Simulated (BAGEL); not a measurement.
**One shape, several levels: LiO (lithium oxide)**

Aim: a comparison of 4 runs (UHF/STO-3G, NEVPT2(7,8)/6-31G*, NEVPT2(7,8)/def2-TZVPPD, FCI/STO-3G) of LiO (lithium oxide). 

The results are computed with BAGEL 1.2.2.

3 further runs of the same task are left out: 3 that didn't finish.

## Step 1: The system as given

LiO: 2 atoms, total charge 0, spin state doublet. As SMILES, `[Li][O]`. The Li1–O2 distance was set to 3.025 Å, away from the relaxed value.

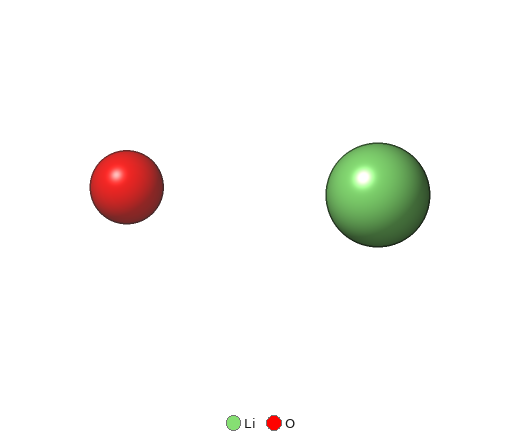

The structure, seen from a chosen angle (lithium green, oxygen red).

## Step 2: The energy at UHF/STO-3G (density fitting with qzvpp-jkfit) (run 1)

File input.json:

```json
{ "bagel" : [

{
  "title" : "molecule",
  "basis" : "sto-3g",
  "df_basis" : "qzvpp-jkfit",
  "angstrom" : true,
  "geometry" : [
    { "atom" : "Li", "xyz" : [       0.000000,       0.000000,      -1.401960 ] },
    { "atom" : "O", "xyz" : [       0.000000,       0.000000,       1.623240 ] }
  ]
},

{ "title" : "uhf", "nopen" : 1 },

{ "title" : "print", "file" : "orbitals.molden", "orbitals" : true }

]}
```

Run with:

```sh
BAGEL_NUM_THREADS=1 BAGEL input.json > input.out
```

The log of the run:

```text
* using 1 threads per process

  ===============================================================
  ===============================================================

  *** Geometry ***

  { "atom" : "Li", "xyz" : [      0.000000,      0.000000,     -2.649320 ] },
  { "atom" : "O", "xyz" : [      0.000000,      0.000000,      3.067479 ] },

  Number of auxiliary basis functions:      128

  Since a DF basis is specified, we compute 2- and 3-index integrals:
    o Being stored without compression. Storage requirement is 0.000 GB

  Number of basis functions:       10
  Number of electrons      :       11

    * METHOD: MOLECULE                             0.01

  *** Open-shell HF ***

  === Nuclear Repulsion ===
     4.1981531985

      * DIIS with orbital gradients will be used.

  === UHF iteration (sto-3g) ===
      0        -80.83591354          0.06850545           0.00
      1        -79.20584157          0.42031266           0.00
      2        -80.76581111          0.06527356           0.00
      3        -80.95146652          0.12149495           0.00
      4        -81.04561801          0.07900245           0.00
      5        -81.10516047          0.03712917           0.00
      6        -81.12330890          0.01348597           0.00
      7        -81.12805391          0.00208452           0.00
      8        -81.12828221          0.00055289           0.00
      9        -81.12831402          0.00006192           0.00
     10        -81.12831418          0.00000563           0.00
     11        -81.12831418          0.00000051           0.00
     12        -81.12831418          0.00000018           0.00
     13        -81.12831418          0.00000001           0.00
    * SCF iteration converged.

    * S^2 (UHF) is 1.7524

    * Permanent dipole moment:
           (   -0.000000,     0.000000,    -0.772593) a.u.

    * METHOD: UHF                                  0.03

    * METHOD: PRINT                                0.00

  ===============================================================
```

Run time: 0.28 s. Hardware: 1 thread of Arm Neoverse V2, shared host.

## Step 3: A single-point energy at NEVPT2(7,8)/6-31G(d) (density fitting with qzvpp-jkfit, spherical functions) (run 2)

File job.json:

```json
{ "bagel": [

{
  "title": "molecule",
  "basis": "6-31gs.json",
  "df_basis": "qzvpp-jkfit",
  "angstrom": "true",
  "geometry": [
    { "atom": "Li", "xyz": [       0.000000,       0.000000,      -1.401960 ] },
    { "atom": "O", "xyz": [       0.000000,       0.000000,       1.623240 ] }
  ]
},

{
  "title": "hf",
  "charge": 1
},

{
  "title": "casscf",
  "nstate": 1,
  "nact": 8,
  "nclosed": 2,
  "nspin": 1,
  "maxiter": 200,
  "natocc": "true"
},

{
  "title": "nevpt2",
  "nstate": 1,
  "nact": 8,
  "nclosed": 2,
  "nspin": 1,
  "maxiter": 200,
  "natocc": "true",
  "ncore": 1
}

]}
```

The basis set 6-31G* is read from a file made from the Basis Set Exchange's data (not shown).

Run with:

```sh
BAGEL_NUM_THREADS=1 BAGEL job.json > job.out
```

The log of the run:

```text
* using 1 threads per process

  ===============================================================
  ===============================================================

  *** Geometry ***

  { "atom" : "Li", "xyz" : [      0.000000,      0.000000,     -2.649320 ] },
  { "atom" : "O", "xyz" : [      0.000000,      0.000000,      3.067479 ] },

  Number of auxiliary basis functions:      128

  Since a DF basis is specified, we compute 2- and 3-index integrals:
    o Being stored without compression. Storage requirement is 0.001 GB

  Number of basis functions:       28
  Number of electrons      :       11

    * METHOD: MOLECULE                             0.01

  *** RHF ***

  === Nuclear Repulsion ===
     4.1981531985

      * DIIS with orbital gradients will be used.

  === RHF iteration (6-31gs.json) ===
      0        -81.89666358          0.00531089           0.00
      1        -81.90020883          0.00111409           0.00
      2        -81.90040866          0.00021850           0.00
[... 5 lines of this table left out ...]
      8        -81.90041465          0.00000000           0.00
    * SCF iteration converged.

    * Permanent dipole moment:
           (   -0.000000,     0.000000,     4.002621) a.u.

    * METHOD: HF                                   0.03

  ---------------------------
      CASSCF calculation
  ---------------------------

    * nstate   :      1
    * nclosed  :      2
    * nact     :      8
    * nvirt    :     18
  === CASSCF iteration (6-31gs.json) ===

    * Using the second-order algorithm

      0  0       -82.17194526     4.18e-02      0.04

      1  0       -82.22539043     3.64e-03      0.05
[... 155 lines of this table left out ...]
     79  0       -82.27701944     9.19e-09      0.03

    * Second-order optimization converged. *

     guess   0:   closed 111.....             open ...1....

  === FCI iteration ===

      0  0       -82.16206396     8.63e-03      0.00
      1  0       -82.26546342     3.13e-03      0.00
      2  0       -82.27541132     1.08e-03      0.00
[... 11 lines of this table left out ...]
     14  0 *     -82.27701944     4.50e-11      0.00

     * ci vector, state   0, <S^2> = 0.7500
       222a....     0.9699543334
       22.a2...     0.1492363457
       22aba...    -0.0660752478
       2.2a.2..     0.0576409240
       2baaba..     0.0501332738
       2abaab..     0.0500335608

    * METHOD: CASSCF                               2.93

    * freezing 1 orbital

  === DF-NEVPT2 calculation ===

    * 3-index integral transformation done
    * assembly done

      NEVPT2 correlation energy:   -0.0551318296      0.01

          (+0)     -0.0001239749
          (+0)'    -0.0000116289
          (+1)     -0.0000277730
          (+1)'    -0.0000001230
          (+2)     -0.0000094324
          (-1)     -0.0000661335
          (-1)'    -0.0262003858
          (-2)     -0.0286923780

      NEVPT2 total energy:        -82.3321512716

    * METHOD: NEVPT2                               5.53

  ===============================================================
```

Wall time 9 s (1 thread of Arm Neoverse V2, shared host); peak memory 0.52 GiB.

Run 3 isn't shown in full; the table further down has it.

## Step 4: A single-point energy at FCI/STO-3G (density fitting with qzvpp-jkfit) (run 4)

File calc.json:

```json
{ "bagel" : [

{
  "title" : "molecule",
  "basis" : "sto-3g",
  "df_basis" : "qzvpp-jkfit",
  "angstrom" : true,
  "geometry" : [
    { "atom" : "Li", "xyz" : [       0.000000,       0.000000,      -1.401960 ] },
    { "atom" : "O", "xyz" : [       0.000000,       0.000000,       1.623240 ] }
  ]
},

{
  "title" : "hf",
  "charge" : 1
},

{
  "title" : "fci",
  "nstate" : 1,
  "charge" : 0,
  "ncore" : 1,
  "nspin" : 1
}

]}
```

Run with:

```sh
BAGEL_NUM_THREADS=1 BAGEL calc.json > calc.out
```

The log of the run:

```text
* using 1 threads per process

  ===============================================================
  ===============================================================

  *** Geometry ***

  { "atom" : "Li", "xyz" : [      0.000000,      0.000000,     -2.649320 ] },
  { "atom" : "O", "xyz" : [      0.000000,      0.000000,      3.067479 ] },

  Number of auxiliary basis functions:      128

  Since a DF basis is specified, we compute 2- and 3-index integrals:
    o Being stored without compression. Storage requirement is 0.000 GB

  Number of basis functions:       10
  Number of electrons      :       11

    * METHOD: MOLECULE                             0.01

  *** RHF ***

  === Nuclear Repulsion ===
     4.1981531985

      * DIIS with orbital gradients will be used.

  === RHF iteration (sto-3g) ===
      0        -80.81673037          0.00813665           0.00
      1        -80.82096085          0.00210373           0.00
      2        -80.82130073          0.00015318           0.00
      3        -80.82130257          0.00002687           0.00
      4        -80.82130262          0.00000163           0.00
      5        -80.82130262          0.00000003           0.00
      6        -80.82130262          0.00000000           0.00
    * SCF iteration converged.

    * Permanent dipole moment:
           (   -0.000000,     0.000000,     3.850084) a.u.

    * METHOD: HF                                   0.02

  ---------------------------
        FCI calculation
  ---------------------------

  Performs exactly the same way as Knowles & Handy 1984 CPL

  o alpha-beta strings
      length:           252
  o size of the space
      determinant space:  15876
      spin-adapted space: 8820

  o single displacement lists (alpha)
      length:          3150
  o single displacement lists (beta)
      length:          3024

     guess   0:   closed 11.1.....            open ..1.1...1

  === FCI iteration ===

      0  0       -81.07720500     1.18e-03      0.01
      1  0       -81.12166908     6.62e-04      0.01
      2  0       -81.12850684     2.33e-04      0.01
      3  0       -81.12917424     7.48e-05      0.01
      4  0       -81.12923855     2.44e-05      0.01
      5  0       -81.12924370     6.73e-06      0.01
      6  0       -81.12924408     1.93e-06      0.01
      7  0       -81.12924411     5.57e-07      0.01
      8  0       -81.12924411     1.82e-07      0.01
      9  0       -81.12924411     6.08e-08      0.01
     10  0       -81.12924411     2.11e-08      0.01
     11  0       -81.12924411     8.44e-09      0.01
     12  0       -81.12924411     2.90e-09      0.01
     13  0       -81.12924411     9.24e-10      0.01
     14  0       -81.12924411     2.61e-10      0.01
     15  0 *     -81.12924411     8.24e-11      0.01

     * ci vector, state   0, <S^2> = 0.7500
       22a2b...a    -0.7969374598
       22a2a...b    -0.3987969922
       22b2a...a    -0.3981404677
       22a2ba...     0.1640384960
       22b2aa...     0.0834893171
       22a2ab...     0.0805491789

    * METHOD: FCI                                  0.20

  ===============================================================
```

Run time: 0.46 s. Hardware: 1 thread of Arm Neoverse V2, shared host.

## Step 5: All runs side by side

```tsv
run	level	iteration cap	active rule	energy (Eh)	wall time
1	UHF/STO-3G (density fitting with qzvpp-jkfit)	–	–	-81.128314	0.28 s
2	NEVPT2(7,8)/6-31G* (density fitting with qzvpp-jkfit, spherical functions)	200	valence	-82.332151	9 s
3	NEVPT2(7,8)/def2-TZVPPD (density fitting with qzvpp-jkfit)	200	valence	-82.459279	7.5 s
4	FCI/STO-3G (density fitting with qzvpp-jkfit)	–	–	-81.129244	0.46 s
```

## Step 6: Results

```
           quantity         value
run 4: total energy  -81.12924 Eh
```

Against full CI in this basis: UHF +0.9 mEh. In runs 1, 4 the basis is minimal, so the values are rough. Spin contamination of the reference: run 1 ⟨S²⟩ = 1.75. Where it is this large, the reference is a mixture of spin states, and values that rest on it are in doubt. All runs together took 17 s, the longest 9 s.
